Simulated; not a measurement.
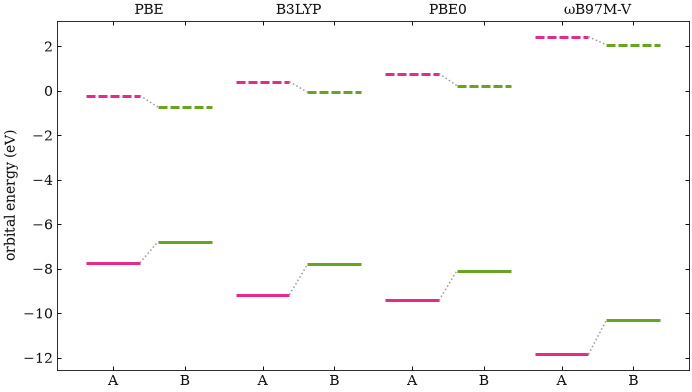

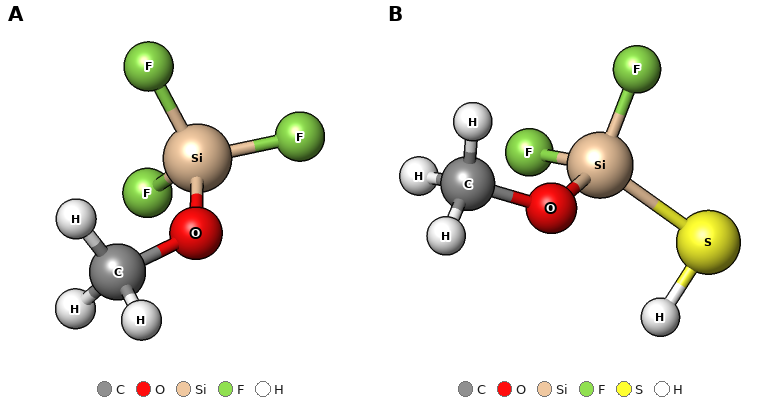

One change: A, CH₃F₃OSi (SMILES CO[Si](F)(F)F), becomes B, CH₄F₂OSSi (SMILES CO[Si](F)(F)S). F on Si is replaced by SH. HOMO (solid) and LUMO (dashed) computed in def2-TZVPP at PBE0-D4/def2-TZVP geometries, both minima by their frequencies, gas phase. Empty levels above zero depend strongly on the basis.

Question: What does the change do to HOMO and LUMO?

Answer: PBE: the HOMO rises by 0.94 eV, the LUMO falls by 0.51 eV, and the separation goes from 7.52 to 6.06 eV. B3LYP: the HOMO rises by 1.36 eV, the LUMO falls by 0.48 eV, and the separation goes from 9.58 to 7.74 eV. PBE0: the HOMO rises by 1.33 eV, the LUMO falls by 0.54 eV, and the separation goes from 10.19 to 8.32 eV. ωB97M-V: the HOMO rises by 1.54 eV, the LUMO falls by 0.37 eV, and the separation goes from 14.27 to 12.37 eV.

Question: Do the functionals agree on the effect?

Answer: They agree on the direction for both levels; the HOMO shift lies between 0.94 and 1.54 eV and the LUMO shift between −0.54 and −0.37 eV, while the separations themselves differ by up to 6.8 eV between functionals.

Note: one conformer of each flexible molecule.
